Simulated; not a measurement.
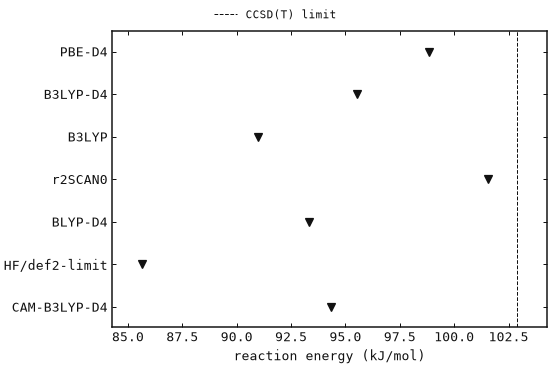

Electronic reaction energy of C₂H₈S₂Si (CS[SiH](C)S) + BN₂H₅O (NB(N)O) → CH₇BN₂O (COB(N)N) + CH₆S₂Si (CS[SiH2]S) (SMILES in brackets) at several levels (functionals in def2-TZVPP unless a basis is named), isolated molecules at PBE0-D4 triple-zeta geometries, minima by their frequencies, no zero-point or thermal terms. The line is frozen-core CCSD(T) at the basis limit (MP2 extrapolated from triple and quadruple zeta, plus CCSD(T) less MP2 in a smaller set). No dispersion term is added to B3LYP and r2SCAN0.

Question: What do zero-point energy and temperature add?

Answer: Zero-point change −0.7 kJ/mol; at 298.15 K and 1 bar the CCSD(T) limit plus thermal terms gives an enthalpy of reaction of 100.7 and a free energy of 102.9 kJ/mol (harmonic PBE0-D4 modes, ideal gas).

Question: Give the values.

Answer:
| level | kJ/mol | less CCSD(T) limit |
| --- | --- | --- |
| PBE-D4 | 98.8 | −4.0 |
| B3LYP-D4 | 95.5 | −7.4 |
| B3LYP | 91.0 | −11.9 |
| r2SCAN0 | 101.6 | −1.3 |
| BLYP-D4 | 93.3 | −9.5 |
| HF/def2-limit | 85.7 | −17.2 |
| CAM-B3LYP-D4 | 94.4 | −8.5 |
| CCSD(T) limit | 102.9 | 0.0 |

Note: one conformer of each flexible molecule.
